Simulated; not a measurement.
# Calculations on AlH₅Se

## 1. Relaxation

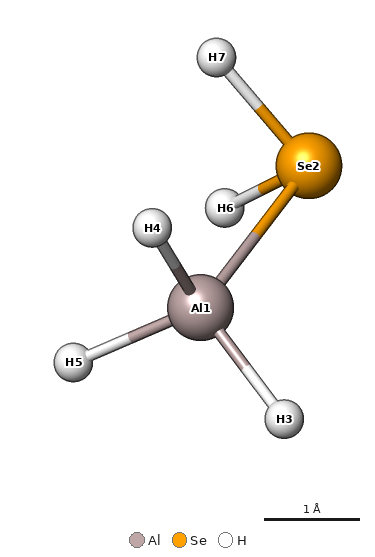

AlH5Se (coarse preliminary run), before the relaxation. The picture is a ball-and-stick view, seen from a free direction.

Computed with RKS PBE-D4/def2-SVP.

The input:
```yaml
crystal:
  periodic: [false, false, false]
  atoms:
    - {symbol: Al, position_ang: [-0.486100, -0.568700, -0.437500]}
    - {symbol: Se, position_ang: [1.001900, 0.175300, 1.254000]}
    - {symbol: H, position_ang: [-0.482000, -2.107400, -0.637800]}
    - {symbol: H, position_ang: [-1.944300, -0.101300, -0.029600]}
    - {symbol: H, position_ang: [-0.156400, 0.179000, -1.847200]}
    - {symbol: H, position_ang: [1.888100, 0.873600, 0.195500]}
    - {symbol: H, position_ang: [0.240000, 1.481600, 1.456900]}
basis:
  gaussian: {orbitals: def2-SVP}
hamiltonian: {xc: pbe, dispersion: d4}
relax: {f_tol: 0.03, max_steps: 250}
```

**What does the optimiser find from here?**

The optimiser took 9 steps. The largest move after the best rigid fit is that of H6, 0.56 Å. Largest moves by element: H 0.56 Å, Al 0.35 Å, Se 0.24 Å. Among the contacts that change: Al1–Se2 2.373 → 2.684 Å, Se2–H6 1.547 → 1.487 Å, Al1–H3 1.552 → 1.610 Å, Se2–H7 1.526 → 1.486 Å. Bond angles that change, for instance: Se2–Al1–H3 113.7° → 94.8°, H4–Al1–H5 105.9° → 118.9°, Se2–Al1–H4 107.5° → 94.5°. Among other motions, groups turn about Al1–Se2 by about 35°.

The structure at the end:

```xyz
7

Al   -0.7509   -0.5981   -0.6663
Se    0.8157    0.3136    1.3133
H    -0.1150   -2.0768   -0.6728
H    -2.1252   -0.3572    0.1381
H    -0.3429    0.4310   -1.8349
H     2.0728    0.4622    0.5335
H     0.5066    1.7574    1.1433
```

The end point in the same view:

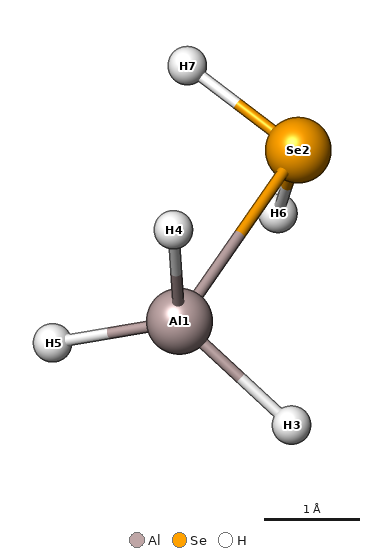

## 2. Relaxation

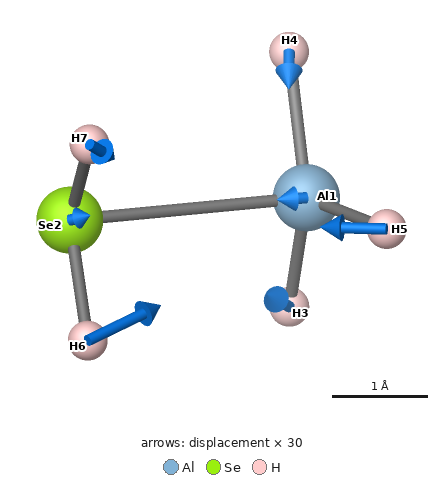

A relaxation of AlH$_{5}$Se. The starting structure is drawn; blue arrows show the displacements, magnified 30 times. The two geometries are superimposed by the best rigid fit.

Style: ball-and-stick. Shown from a free direction.

Method: RKS PBE0-D4/def2-TZVP. Set-up: force threshold 0.005 eV/Å; at most 200 steps.

Q: Atoms of which element are displaced furthest, and by how much?

A: Hydrogen: up to 0.034 Å, against 0.011 Å for aluminium.

Q: What happened in the run?

A: Over 4 geometry steps the energy falls by 0.011 eV. The largest force component goes from 0.38 to 0.0013 eV/Å. The atom that moves furthest after the best rigid fit is H6 (0.034 Å). Largest moves by element: H 0.034 Å, Al 0.011 Å, Se 0.009 Å. Some distances before and after: Se2–H6 1.487 → 1.469 Å, Al1–Se2 2.684 → 2.668 Å, Al1–H3 1.610 → 1.596 Å. The run took of the order of 40 core-seconds on a shared host.

## 3. Scan

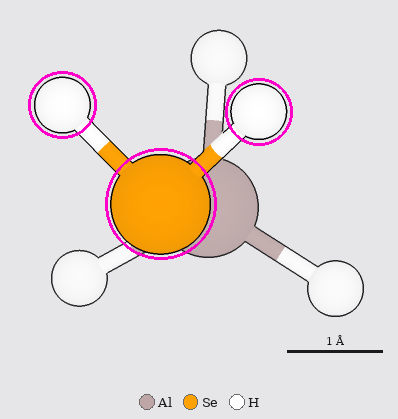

A scan of AlH5Se: the H6–Se2–H7 angle is varied, with the rest of the molecule carried along rigidly. The picture shows the minimum geometry. The ringed atoms are those of the scanned coordinate. The picture is a ball-and-stick view, seen onto the plane of the angle.

Single-point energies from the program with CCSD(T), r2SCAN-D4, wB97M-V in the def2-TZVPP basis, on geometries moved rigidly from the minimum at PBE0-D4/def2-TZVP. Coupled cluster with a frozen core. Energies are counted from the PBE0-D4/def2-TZVP minimum geometry at the same level.

```xyz
7

Al   -0.7442   -0.5920   -0.6606
Se    0.8049    0.3188    1.3110
H    -0.1209   -2.0612   -0.6571
H    -2.1146   -0.3363    0.1164
H    -0.3174    0.4204   -1.8172
H     2.0449    0.4362    0.5319
H     0.5084    1.7462    1.1299
```

Q: Give the energy at each point (the angle: 61.6, 69.1, 76.6, 84.1, 91.6, 99.1, 106.6, 114.1, 121.6°).

A: Energies in kcal/mol.

```
angle (°)  CCSD(T)  r2SCAN-D4  wB97M-V
     61.6     14.4       13.9     14.3
     69.1      8.1        7.8      8.1
     76.6      3.6        3.4      3.6
     84.1      0.9        0.8      0.9
     91.6      0.0        0.0      0.0
     99.1      0.8        0.9      0.8
    106.6      3.4        3.6      3.4
    114.1      7.5        7.8      7.4
    121.6     13.2       13.4     13.0
```

With CCSD(T): the lowest computed point lies at the angle 91.6° (0.0 kcal/mol). The end points stand at 14.4 kcal/mol (61.6°) and 13.2 kcal/mol (121.6°). The curvature at the lowest point is about 4.4 eV/rad². At 61.6° the levels give r2SCAN-D4 13.9 kcal/mol, wB97M-V 14.3 kcal/mol, CCSD(T) 14.4 kcal/mol. Closest to CCSD(T) there is wB97M-V.

As a plot:

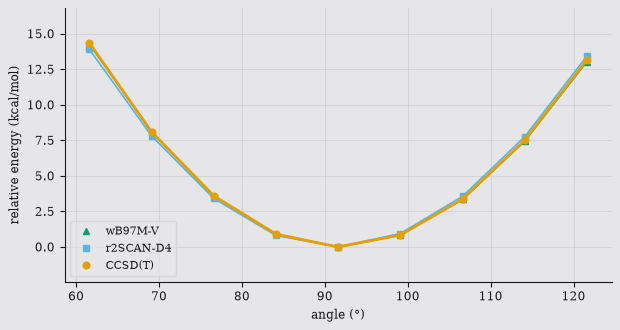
